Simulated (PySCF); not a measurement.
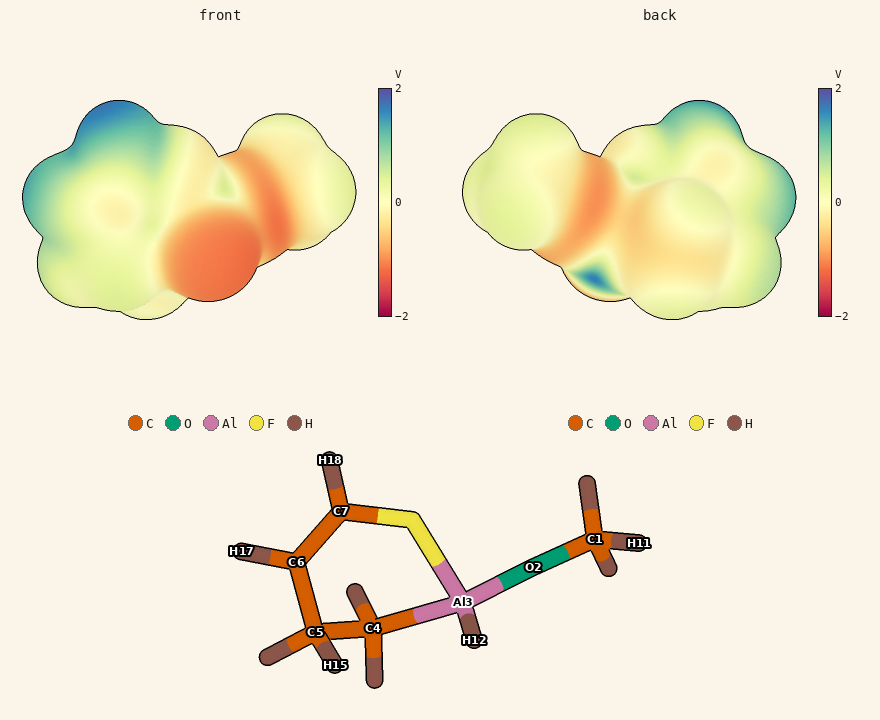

Figure. C$_{5}$H$_{10}$AlFO. The molecular electrostatic potential painted on the density surface at 0.002 e/bohr³, seen from the front and from behind; the colour scale runs from red (negative) to blue (positive). The bare structure is drawn below in the same view.

Geometry: GFN2-xTB.

Level of theory: PBE0/pcSseg-1, SCF density, gas phase, non-relativistic in PySCF 2.14.0.

```yaml
atoms:
  - { symbol: C, position_ang: [3.4386, 0.9869, -0.3003] }
  - { symbol: O, position_ang: [2.1739, 0.4836, -0.0068] }
  - { symbol: Al, position_ang: [0.7009, -0.1566, 0.3689] }
  - { symbol: C, position_ang: [-0.4318, -1.3506, -0.8169] }
  - { symbol: C, position_ang: [-1.8732, -1.2357, -0.2757] }
  - { symbol: C, position_ang: [-2.4911, 0.0989, -0.5332] }
  - { symbol: C, position_ang: [-1.8806, 1.2600, -0.4231] }
  - { symbol: F, position_ang: [-0.5593, 1.3367, -0.0367] }
  - { symbol: H, position_ang: [4.0736, 0.1957, -0.7080] }
  - { symbol: H, position_ang: [3.3651, 1.7944, -1.0343] }
  - { symbol: H, position_ang: [3.9064, 1.3786, 0.6066] }
  - { symbol: H, position_ang: [0.3713, -0.2245, 1.8701] }
  - { symbol: H, position_ang: [-0.1634, -2.4135, -0.7722] }
  - { symbol: H, position_ang: [-0.4512, -1.1167, -1.8909] }
  - { symbol: H, position_ang: [-1.8498, -1.3876, 0.8107] }
  - { symbol: H, position_ang: [-2.5215, -2.0090, -0.6985] }
  - { symbol: H, position_ang: [-3.5290, 0.1243, -0.8329] }
  - { symbol: H, position_ang: [-2.2878, 2.2412, -0.6033] }
```

Describe the electrostatic potential map.

The most negative region (about −1.2 V, or −28 kcal/mol for a unit charge) lies over H12, the most positive (about +1.6 V, or +37 kcal/mol for a unit charge) over Al3 and H18.

What dipole moment does the calculation give?

Its dipole moment is 2.88 D.

Time and hardware: the PBE0/pcSseg-1 NMR shielding run behind this (18 atoms in its input) took 63 s of wall time on one thread of Arm Neoverse V1, with a peak memory of 0.9 GiB. The host was shared with other jobs.
